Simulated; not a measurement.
# Sc on Al(111): change of the work function, part 2 of 6

Aim: the work function of Al(111) at several coverages of Sc (top site), and the dipole that each adsorbate carries.

Plane-wave DFT, LDA, built-in PAW.

So far, work function, upper face (eV): step 2 (the clean slab) 4.16.

## 3. The covered slab, k-mesh 3×3×1, coverage 0.0625 ML

System of this step: Sc/Al(111). The cell holds 65 atoms: 64 Al and 1 Sc. Its edges and angles: a = 11.455 Å, b = 11.455 Å, c = 27.889 Å, α = 90.0°, β = 90.0°, γ = 60.0°. Vacuum lies along c.

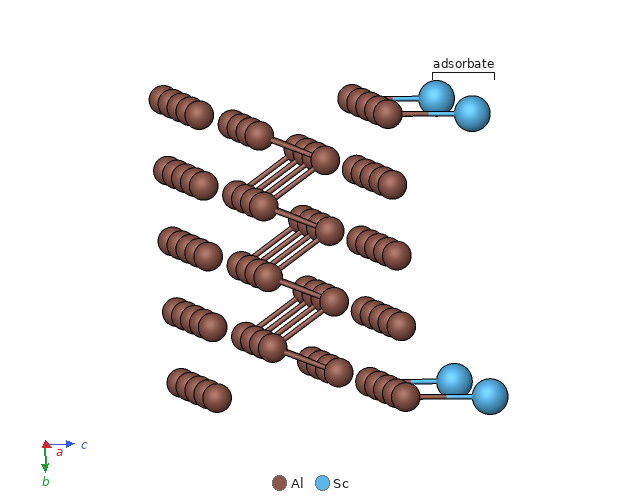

The cell of this step (aluminium brown, scandium blue). Some periodic images of atoms are drawn too.

The clean slab as it ended is repeated in the plane and the adsorbate is set on one face; the cell's size fixes the coverage, and the k-mesh shrinks with it to keep the sampling density about even. Adsorbate and upper layers relax, since the dipole depends on the height.

Input file input.yaml:

```yaml
crystal:
  lattice:
    - [11.4551298553, 0.0, 0.0]
    - [5.7275649276, 9.9204334583, 0.0]
    - [0.0, 0.0, 27.8889911689]
  atoms:
    - { symbol: Al, position: [0.0, 0.0, 0.3227079798] }
    - { symbol: Al, position: [0.0833333333, 0.0833333333, 0.4065499724] }
    - { symbol: Al, position: [0.1666666667, 0.1666666667, 0.4863217039] }
    - { symbol: Al, position: [0.0, 0.0, 0.567732661] }
    - { symbol: Al, position: [0.0, 0.25, 0.3227079798] }
    - { symbol: Al, position: [0.0833333333, 0.3333333333, 0.4065499724] }
    - { symbol: Al, position: [0.1666666667, 0.4166666667, 0.4863217039] }
    - { symbol: Al, position: [0.0, 0.25, 0.567732661] }
    - { symbol: Al, position: [0.0, 0.5, 0.3227079798] }
    - { symbol: Al, position: [0.0833333333, 0.5833333333, 0.4065499724] }
    - { symbol: Al, position: [0.1666666667, 0.6666666667, 0.4863217039] }
    - { symbol: Al, position: [0.0, 0.5, 0.567732661] }
    - { symbol: Al, position: [0.0, 0.75, 0.3227079798] }
    - { symbol: Al, position: [0.0833333333, 0.8333333333, 0.4065499724] }
    - { symbol: Al, position: [0.1666666667, 0.9166666667, 0.4863217039] }
    - { symbol: Al, position: [0.0, 0.75, 0.567732661] }
    - { symbol: Al, position: [0.25, 0.0, 0.3227079798] }
    - { symbol: Al, position: [0.3333333333, 0.0833333333, 0.4065499724] }
    - { symbol: Al, position: [0.4166666667, 0.1666666667, 0.4863217039] }
    - { symbol: Al, position: [0.25, 0.0, 0.567732661] }
    - { symbol: Al, position: [0.25, 0.25, 0.3227079798] }
    - { symbol: Al, position: [0.3333333333, 0.3333333333, 0.4065499724] }
    - { symbol: Al, position: [0.4166666667, 0.4166666667, 0.4863217039] }
    - { symbol: Al, position: [0.25, 0.25, 0.567732661] }
    - { symbol: Al, position: [0.25, 0.5, 0.3227079798] }
    - { symbol: Al, position: [0.3333333333, 0.5833333333, 0.4065499724] }
    - { symbol: Al, position: [0.4166666667, 0.6666666667, 0.4863217039] }
    - { symbol: Al, position: [0.25, 0.5, 0.567732661] }
    - { symbol: Al, position: [0.25, 0.75, 0.3227079798] }
    - { symbol: Al, position: [0.3333333333, 0.8333333333, 0.4065499724] }
    - { symbol: Al, position: [0.4166666667, 0.9166666667, 0.4863217039] }
    - { symbol: Al, position: [0.25, 0.75, 0.567732661] }
    - { symbol: Al, position: [0.5, 0.0, 0.3227079798] }
    - { symbol: Al, position: [0.5833333333, 0.0833333333, 0.4065499724] }
    - { symbol: Al, position: [0.6666666667, 0.1666666667, 0.4863217039] }
    - { symbol: Al, position: [0.5, 0.0, 0.567732661] }
    - { symbol: Al, position: [0.5, 0.25, 0.3227079798] }
    - { symbol: Al, position: [0.5833333333, 0.3333333333, 0.4065499724] }
    - { symbol: Al, position: [0.6666666667, 0.4166666667, 0.4863217039] }
    - { symbol: Al, position: [0.5, 0.25, 0.567732661] }
    - { symbol: Al, position: [0.5, 0.5, 0.3227079798] }
    - { symbol: Al, position: [0.5833333333, 0.5833333333, 0.4065499724] }
    - { symbol: Al, position: [0.6666666667, 0.6666666667, 0.4863217039] }
    - { symbol: Al, position: [0.5, 0.5, 0.567732661] }
    - { symbol: Al, position: [0.5, 0.75, 0.3227079798] }
    - { symbol: Al, position: [0.5833333333, 0.8333333333, 0.4065499724] }
    - { symbol: Al, position: [0.6666666667, 0.9166666667, 0.4863217039] }
    - { symbol: Al, position: [0.5, 0.75, 0.567732661] }
    - { symbol: Al, position: [0.75, 0.0, 0.3227079798] }
    - { symbol: Al, position: [0.8333333333, 0.0833333333, 0.4065499724] }
    - { symbol: Al, position: [0.9166666667, 0.1666666667, 0.4863217039] }
    - { symbol: Al, position: [0.75, 0.0, 0.567732661] }
    - { symbol: Al, position: [0.75, 0.25, 0.3227079798] }
    - { symbol: Al, position: [0.8333333333, 0.3333333333, 0.4065499724] }
    - { symbol: Al, position: [0.9166666667, 0.4166666667, 0.4863217039] }
    - { symbol: Al, position: [0.75, 0.25, 0.567732661] }
    - { symbol: Al, position: [0.75, 0.5, 0.3227079798] }
    - { symbol: Al, position: [0.8333333333, 0.5833333333, 0.4065499724] }
    - { symbol: Al, position: [0.9166666667, 0.6666666667, 0.4863217039] }
    - { symbol: Al, position: [0.75, 0.5, 0.567732661] }
    - { symbol: Al, position: [0.75, 0.75, 0.3227079798] }
    - { symbol: Al, position: [0.8333333333, 0.8333333333, 0.4065499724] }
    - { symbol: Al, position: [0.9166666667, 0.9166666667, 0.4863217039] }
    - { symbol: Al, position: [0.75, 0.75, 0.567732661] }
    - { symbol: Sc, position: [0.0, 0.0, 0.6772920202] }
kpoints:
  mp_grid: { grid: [3, 3, 1] }
hamiltonian:
  xc: lda
scf:
  occupations: { method: fermi_dirac, width: 0.1 }
  convergence: { dr2_threshold: 1.0e-08 }
efield:
  axis: 3
  dipole_correction: true
  ramp_position: 0.97
  ramp_width: 0.06
relax:
  f_tol: 0.02
  max_steps: 60
  constraints:
    - { sites: [0, 1, 4, 5, 8, 9, 12, 13, 16, 17, 20, 21, 24, 25, 28, 29, 32, 33, 36, 37, 40, 41, 44, 45, 48, 49, 52, 53, 56, 57, 60, 61] }
output:
  bader: true
  write_potential: true
  write_density: true
  volumetric_format: npy
```

On the command line:

```bash
> dft run input.yaml --threads 4 --pin off --max-ram 6144MiB --backend cpu --events-out ev --progress --plain --runs-dir out
```

Numbers of over 12 decimals in the logs are rounded to 6 here.

What it wrote:

```text
[...]
Crystal: 65 atoms, lattice volume = 3169.301 Å³
Basis set: ecut = 420 eV, 61899 PW (Γ)
Bands: 167, of which v1, the nominal top of the filled ones, is band 102 counted from 1 (101 counted from 0)
Symmetry: 6 space group operations
[...]
k-points: 3 of 9 (time reversal used)
[...]
SCF iter   1: F=—  HF=-34896.250311 eV  |F-HF|=—  |Δ(HF+E_count)|=         —  Δρ=3.33e-3  dr2=1.78e0  ethr=1.77e-3  p=0.333 e·Å  D=1.90e-2 V/Å  ΔV_dip=-0.53 eV  dr2_dipole=1.71e-1  V_vac-E_F(+/−)=3.62/4.15 eV  ⟨swp⟩=11.7  Hψ=3348  notcnv=0  defer=5
[...]
SCF iter  10: F=-34896.120179 eV  HF=-34896.120179 eV  |F-HF|=2.03e-9  |Δ(HF+E_count)|=  5.46e-10  Δρ=2.28e-7  dr2=3.33e-9  ethr=4.93e-12  p=0.344 e·Å  D=1.97e-2 V/Å  ΔV_dip=-0.55 eV  dr2_dipole=3.56e-11  V_vac-E_F(+/−)=3.58/4.13 eV  ⟨swp⟩=10.0  Hψ=3064  notcnv=0
SCF 1 converged in 10 iterations: F = -34896.120179 eV  dr2 = 3.33e-9
[...]
relax step   1: F+E_penalty+E_count = -34896.12017913 eV  Δ(F+E_penalty+E_count) = +0.000e0 eV  max|allowed force component| = 1.722e0 eV/Å  Δτ_max = 0.0000 Å  (10 SCF iters, accepted)
[...]
SCF iter   9: F=-34896.468991 eV  HF=-34896.468991 eV  |F-HF|=2.04e-10  |Δ(HF+E_count)|=   2.29e-8  Δρ=1.61e-7  dr2=1.52e-9  ethr=4.93e-12  p=0.355 e·Å  D=2.03e-2 V/Å  ΔV_dip=-0.57 eV  dr2_dipole=1.37e-11  V_vac-E_F(+/−)=3.56/4.13 eV  ⟨swp⟩=10.0  Hψ=3152  notcnv=0
SCF 2 converged in 9 iterations: F = -34896.468991 eV  dr2 = 1.52e-9
relax step   2: F+E_penalty+E_count = -34896.46899106 eV  Δ(F+E_penalty+E_count) = -3.488e-1 eV  max|allowed force component| = 1.803e0 eV/Å  Δτ_max = 0.1945 Å  (9 SCF iters, accepted)
SCF iter   1: F=—  HF=-34896.842406 eV  |F-HF|=—  |Δ(HF+E_count)|=         —  Δρ=1.48e-3  dr2=1.11e-1  ethr=6.10e-4  p=0.355 e·Å  D=2.03e-2 V/Å  ΔV_dip=-0.57 eV  dr2_dipole=5.89e-3  V_vac-E_F(+/−)=3.56/4.13 eV  ⟨swp⟩=5.0  Hψ=1361  notcnv=0  defer=13
[...]
SCF iter   9: F=-34896.819602 eV  HF=-34896.819602 eV  |F-HF|=5.02e-9  |Δ(HF+E_count)|=   6.15e-8  Δρ=1.78e-7  dr2=1.62e-9  ethr=4.93e-12  p=0.365 e·Å  D=2.09e-2 V/Å  ΔV_dip=-0.58 eV  dr2_dipole=3.53e-10  V_vac-E_F(+/−)=3.55/4.13 eV  ⟨swp⟩=11.3  Hψ=3197  notcnv=0
SCF 3 converged in 9 iterations: F = -34896.819602 eV  dr2 = 1.62e-9
relax step   3: F+E_penalty+E_count = -34896.81960181 eV  Δ(F+E_penalty+E_count) = -3.506e-1 eV  max|allowed force component| = 1.708e0 eV/Å  Δτ_max = 0.1946 Å  (9 SCF iters, accepted)
[...]
relax step   4: F+E_penalty+E_count = -34897.13342990 eV  Δ(F+E_penalty+E_count) = -3.138e-1 eV  max|allowed force component| = 1.123e0 eV/Å  Δτ_max = 0.1949 Å  (9 SCF iters, accepted)
[...]
relax step   5: F+E_penalty+E_count = -34897.39260718 eV  Δ(F+E_penalty+E_count) = -2.592e-1 eV  max|allowed force component| = 7.066e-1 eV/Å  Δτ_max = 0.1948 Å  (10 SCF iters, accepted)
[...]
relax step   6: F+E_penalty+E_count = -34897.62133351 eV  Δ(F+E_penalty+E_count) = -2.287e-1 eV  max|allowed force component| = 7.539e-1 eV/Å  Δτ_max = 0.2000 Å  (9 SCF iters, accepted)
[...]
relax step   7: F+E_penalty+E_count = -34897.79784826 eV  Δ(F+E_penalty+E_count) = -1.765e-1 eV  max|allowed force component| = 1.727e-1 eV/Å  Δτ_max = 0.1949 Å  (9 SCF iters, accepted)
SCF iter   1: F=—  HF=-34897.824268 eV  |F-HF|=—  |Δ(HF+E_count)|=         —  Δρ=8.58e-4  dr2=3.66e-2  ethr=2.37e-4  p=0.344 e·Å  D=1.96e-2 V/Å  ΔV_dip=-0.55 eV  dr2_dipole=1.30e-4  V_vac-E_F(+/−)=3.61/4.16 eV  ⟨swp⟩=3.7  Hψ=1217  notcnv=0  defer=19
[...]
SCF iter   8: F=-34897.816913 eV  HF=-34897.816913 eV  |F-HF|=2.10e-9  |Δ(HF+E_count)|=   3.75e-9  Δρ=2.85e-7  dr2=7.75e-9  ethr=4.93e-12  p=0.340 e·Å  D=1.94e-2 V/Å  ΔV_dip=-0.54 eV  dr2_dipole=2.14e-9  V_vac-E_F(+/−)=3.62/4.16 eV  ⟨swp⟩=9.0  Hψ=3360  notcnv=0
SCF 8 converged in 8 iterations: F = -34897.816913 eV  dr2 = 7.75e-9
relax step   8: F+E_penalty+E_count = -34897.81691256 eV  Δ(F+E_penalty+E_count) = -1.906e-2 eV  max|allowed force component| = 1.934e-2 eV/Å  Δτ_max = 0.0644 Å  (8 SCF iters, accepted)
NSCF: frozen V_eff on 3 k-points
[...]
SCF converged after 8 iterations
Free energy (F): -34897.816913 eV
[...]
Internal energy: -34896.805998 eV  (E = F + TS)
E sigma→0 (E₀):  -34897.311455 eV
Entropy (-TS):   -1.010915 eV (-15.553 meV/atom)
Fermi energy:    0.133923 eV
Dipole field:    D = 0.019394 V/Å  (p = 0.339684 e·Å, saw-weighted, corrected)
Work function:   Φ+ = 3.6226 eV   Φ− = 4.1635 eV
[...]
--- Forces (eV/Å), atoms counted from 1 ---
  atom   1  Al    -0.00000000     0.00000000     0.06734391
  atom   2  Al     0.02232074     0.01288689    -0.21266807
  atom   3  Al     0.01224188     0.00706785    -0.00880329
  atom   4  Al     0.00000000    -0.00000000     0.01086924
  atom   5  Al    -0.03117549    -0.05456587     0.16458467
  atom   6  Al     0.00830785    -0.03397858    -0.06261557
  atom   7  Al     0.00248400    -0.00143414     0.00613555
  atom   8  Al     0.00302311    -0.01266674     0.01898471
  atom   9  Al     0.01262384    -0.00728838     0.15300061
  atom  10  Al     0.03358024     0.00979448    -0.06261557
  atom  11  Al     0.00000000    -0.01413571    -0.00880329
  atom  12  Al    -0.00025870     0.00014936    -0.01087460
  atom  13  Al     0.03166768     0.05428170     0.16458467
  atom  14  Al     0.00000000    -0.02577377    -0.21266807
  atom  15  Al     0.00059238    -0.00034201    -0.01789742
  atom  16  Al     0.01248127     0.00371528     0.01898471
  atom  17  Al    -0.06284317     0.00028417     0.16458467
  atom  18  Al    -0.02527239     0.02418410    -0.06261557
  atom  19  Al    -0.00000000     0.00286827     0.00613555
  atom  20  Al    -0.00945816     0.00895146     0.01898471
  atom  21  Al     0.02019163     0.01165764     0.16509108
  atom  22  Al    -0.00000000     0.00000000    -0.11584635
  atom  23  Al    -0.00248400    -0.00143414     0.00613555
  atom  24  Al    -0.00153159    -0.00088426    -0.00064504
  atom  25  Al     0.00000000    -0.02331529     0.16509108
  atom  26  Al    -0.03358024     0.00979448    -0.06261557
  atom  27  Al    -0.00081274     0.00308645     0.00366142
  atom  28  Al    -0.00000000     0.00176853    -0.00064504
  atom  29  Al    -0.03166768     0.05428170     0.16458467
  atom  30  Al     0.19607476    -0.11320381    -0.40852345
  atom  31  Al    -0.00307931    -0.00083937     0.00366142
  atom  32  Al    -0.01248127     0.00371528     0.01898471
  atom  33  Al    -0.00000000     0.01457675     0.15300061
  atom  34  Al     0.02527239     0.02418410    -0.06261557
  atom  35  Al    -0.01224188     0.00706785    -0.00880329
  atom  36  Al     0.00000000    -0.00029873    -0.01087460
  atom  37  Al    -0.02019163     0.01165764     0.16509108
  atom  38  Al    -0.00830785    -0.03397858    -0.06261557
  atom  39  Al     0.00226657    -0.00224707     0.00366142
  atom  40  Al     0.00153159    -0.00088426    -0.00064504
[...]
atom  54  Al    -0.00000000     0.22640763    -0.40852345
  atom  55  Al    -0.00226657    -0.00224707     0.00366142
  atom  56  Al    -0.00302311    -0.01266674     0.01898471
  atom  57  Al    -0.00000000     0.00393571     0.18517437
  atom  58  Al     0.04701206    -0.02714242    -0.09929852
  atom  59  Al     0.00081274     0.00308645     0.00366142
  atom  60  Al    -0.00000000     0.00252353     0.00478613
  atom  61  Al    -0.00340843    -0.00196786     0.18517437
  atom  62  Al    -0.19607476    -0.11320381    -0.40852345
  atom  63  Al    -0.00059238    -0.00034201    -0.01789742
  atom  64  Al    -0.00218544    -0.00126176     0.00478613
  atom  65  Sc     0.00000000    -0.00000000     0.00426196
  max |Σ_I F_I| component: 8.92e-5 eV/Å
--- Band table (eV) ---
  k-point 0: bands = [... 98 lower, 0.1548, 0.2038, 0.3219, 0.3219, 0.3553, 0.3663, 0.3663, 0.4637, ... 61 higher]
  k-point 1: bands = [... 98 lower, -0.0899, -0.0520, 0.0514, 0.1027, 0.1589, 0.2740, 0.3144, 0.4628, ... 61 higher]
  k-point 2: bands = [... 98 lower, -0.0158, -0.0029, 0.0980, 0.1344, 0.1965, 0.2030, 0.2219, 0.2959, ... 61 higher]
--- Relaxed structure (8 steps of the walk, 8 accepted, 0 SCFs on fresh bases) ---
  F+E_penalty+E_count = -34897.81691256 eV   max|allowed force component| = 1.934e-2 eV/Å
  atoms:
    - { symbol: Al, position: [0.0, 0.0, 0.3227079798] }
    - { symbol: Al, position: [0.083333, 0.083333, 0.406550] }
    - { symbol: Al, position: [0.164640, 0.164640, 0.488933] }
    - { symbol: Al, position: [-4.1248276937280076e-18, 2.0624138468640038e-18, 0.544842] }
    - { symbol: Al, position: [0.0, 0.250000, 0.3227079798] }
    - { symbol: Al, position: [0.083333, 0.333333, 0.406550] }
    - { symbol: Al, position: [0.166729, 0.416635, 0.486643] }
    - { symbol: Al, position: [-0.000413294, 0.241552, 0.574488] }
    - { symbol: Al, position: [0.0, 0.500000, 0.3227079798] }
    - { symbol: Al, position: [0.083333, 0.583333, 0.406550] }
    - { symbol: Al, position: [0.164640, 0.670720, 0.488933] }
    - { symbol: Al, position: [0.000415364, 0.499792, 0.569394] }
    - { symbol: Al, position: [-5.551115123125783e-17, 0.75, 0.3227079798] }
    - { symbol: Al, position: [0.083333, 0.833333, 0.406550] }
    - { symbol: Al, position: [0.183752, 0.908124, 0.483014] }
    - { symbol: Al, position: [-0.000413294, 0.758862, 0.574488] }
    - { symbol: Al, position: [0.250000, 0, 0.3227079798] }
    - { symbol: Al, position: [0.333333, 0.083333, 0.406550] }
    - { symbol: Al, position: [0.416635, 0.166729, 0.486643] }
    - { symbol: Al, position: [0.241552, -0.000413294, 0.574488] }
    - { symbol: Al, position: [0.25, 0.250000, 0.3227079798] }
    - { symbol: Al, position: [0.333333, 0.333333, 0.406550] }
    - { symbol: Al, position: [0.416635, 0.416635, 0.486643] }
    - { symbol: Al, position: [0.249142, 0.249142, 0.568433] }
    - { symbol: Al, position: [0.250000, 0.500000, 0.3227079798] }
    - { symbol: Al, position: [0.333333, 0.583333, 0.406550] }
    - { symbol: Al, position: [0.417266, 0.664750, 0.487594] }
    - { symbol: Al, position: [0.249142, 0.501716, 0.568433] }
    - { symbol: Al, position: [0.250000, 0.75, 0.3227079798] }
    - { symbol: Al, position: [0.333333, 0.833333, 0.406550] }
    - { symbol: Al, position: [0.417266, 0.917984, 0.487594] }
    - { symbol: Al, position: [0.241552, 0.758862, 0.574488] }
    - { symbol: Al, position: [0.500000, 0, 0.3227079798] }
    - { symbol: Al, position: [0.583333, 0.083333, 0.406550] }
    - { symbol: Al, position: [0.670720, 0.164640, 0.488933] }
    - { symbol: Al, position: [0.499792, 0.000415364, 0.569394] }
    - { symbol: Al, position: [0.500000, 0.250000, 0.3227079798] }
    - { symbol: Al, position: [0.583333, 0.333333, 0.406550] }
    - { symbol: Al, position: [0.664750, 0.417266, 0.487594] }
    - { symbol: Al, position: [0.501716, 0.249142, 0.568433] }
[...]
- { symbol: Al, position: [0.750000, 0.250000, 0.3227079798] }
    - { symbol: Al, position: [0.833333, 0.333333, 0.406550] }
    - { symbol: Al, position: [0.917984, 0.417266, 0.487594] }
    - { symbol: Al, position: [0.758862, 0.241552, 0.574488] }
    - { symbol: Al, position: [0.75, 0.500000, 0.3227079798] }
    - { symbol: Al, position: [0.833333, 0.583333, 0.406550] }
    - { symbol: Al, position: [0.917984, 0.664750, 0.487594] }
    - { symbol: Al, position: [0.750517, 0.498967, 0.567913] }
    - { symbol: Al, position: [0.750000, 0.75, 0.3227079798] }
    - { symbol: Al, position: [0.833333, 0.833333, 0.406550] }
    - { symbol: Al, position: [0.908124, 0.908124, 0.483014] }
    - { symbol: Al, position: [0.750517, 0.750517, 0.567913] }
    - { symbol: Sc, position: [-7.906680133027655e-18, 3.953340066513827e-18, 0.633414] }
--- Bader charges: 65 sites ---
  site symbol  charge [e]  shift [e]
     0     Al      0.0112     0.0000
     1     Al     -0.0008     0.0000
     2     Al     -0.0021     0.0000
     3     Al     -0.2826     0.0063
     4     Al      0.0227     0.0000
     5     Al     -0.0241     0.0000
     6     Al     -0.0202     0.0000
     7     Al     -0.0239     0.0000
     8     Al      0.0199     0.0000
     9     Al     -0.0241     0.0000
    10     Al     -0.0021     0.0000
    11     Al      0.0029     0.0000
    12     Al      0.0227     0.0000
    13     Al     -0.0008     0.0000
    14     Al     -0.1351     0.0018
    15     Al     -0.0239     0.0000
    16     Al      0.0227     0.0000
    17     Al     -0.0241     0.0000
    18     Al     -0.0202     0.0000
    19     Al     -0.0239     0.0000
    20     Al      0.0277     0.0000
    21     Al     -0.0222     0.0000
    22     Al     -0.0202     0.0000
    23     Al     -0.0048     0.0000
    24     Al      0.0277     0.0000
    25     Al     -0.0241     0.0000
    26     Al      0.0054     0.0000
    27     Al     -0.0048     0.0000
    28     Al      0.0227     0.0000
    29     Al      0.0065     0.0003
    30     Al      0.0054     0.0000
    31     Al     -0.0239     0.0000
    32     Al      0.0199     0.0000
    33     Al     -0.0241     0.0000
    34     Al     -0.0021     0.0000
    35     Al      0.0028     0.0000
    36     Al      0.0277     0.0000
    37     Al     -0.0241     0.0000
    38     Al      0.0054     0.0000
    39     Al     -0.0047     0.0000
[...]
53     Al      0.0065     0.0003
    54     Al      0.0054     0.0000
    55     Al     -0.0239     0.0000
    56     Al      0.0300     0.0000
    57     Al     -0.0526     0.0000
    58     Al      0.0054     0.0000
    59     Al     -0.0229     0.0000
    60     Al      0.0300     0.0000
    61     Al      0.0065     0.0003
    62     Al     -0.1351     0.0018
    63     Al     -0.0229     0.0000
    64     Sc      0.8720     0.0019
  estimated error of the sums over rays = 4.5e-4 e
```

It took 8.2 min on 4 threads of Arm Neoverse V2, shared host; peak memory 5 GiB.

(Continued in part 3 of 6.)

[Logs are printed without paths, hosts, clocks, repeated set-up lines and the standing remarks that a program may print on its own settings, such as how far it seeks lower states.]

[Hosts, paths, dates, database ids (printed as entryN), source tags and the programs' standing remarks are cut or masked in the printed files.]

[Maps of the electrostatic potential energy from the program leave out the sawtooth potential of an applied field or a dipole correction, so their vacuum need not be flat; planar profiles and work functions include it.]
